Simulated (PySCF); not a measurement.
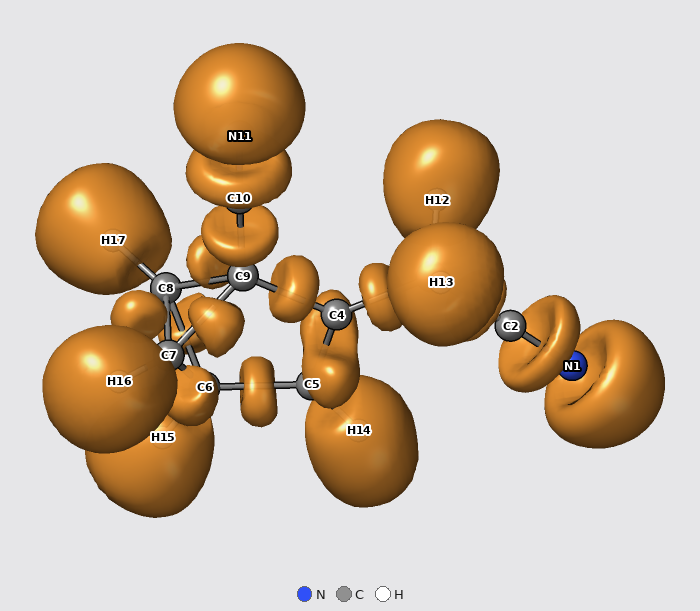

*C$_{9}$H$_{6}$N$_{2}$. Isosurface of the ELF at 0.8 (orange), seen at an oblique angle. Only the valence region is drawn (cores and ρ < 0.01 e/Å³ removed).*

Geometry: PBE0-D3(BJ)/def2-SVP.

Theory: CAM-B3LYP/def2-SVPD, SCF density, gas phase in PySCF.

```xyz
17

N     3.4901   -1.6333    0.5907
C     2.7474   -0.7529    0.4866
C     1.7924    0.3397    0.3558
C     0.3758   -0.1292    0.3872
C    -0.1597   -1.3479    0.5180
C    -1.6485   -1.1452    0.4721
C    -1.9947    0.2208    1.0340
C    -1.9729    0.0572   -0.3939
C    -0.8138    0.8034    0.2620
C    -0.6517    2.2216    0.0999
N    -0.4767    3.3591   -0.0309
H     2.0012    0.8814   -0.5840
H     1.9777    1.0713    1.1625
H     0.3607   -2.2975    0.6343
H    -2.3671   -1.9624    0.5548
H    -2.6861    0.6297    1.7705
H    -2.6399    0.2869   -1.2245
```

Q: Describe the localisation domains.

A: At this value the surface marks out eleven regions between bonded C–C atoms (shared pairs), two regions between bonded C–N atoms (shared pairs), six regions around hydrogen nuclei and two lobes on N, pointing away from the bonds (lone pairs).

Values along some short contacts:
C–N (1.16 Å): the ELF peaks at about 0.85 between the atoms; a multiple bond. C–C (1.34 Å): the ELF peaks at about 0.90 between the atoms (a multiple bond).

The TDDFT CAM-B3LYP/def2-SVPD run behind this (17 atoms in its input) needed 3.9 min (wall time) on one thread (processor not recorded).
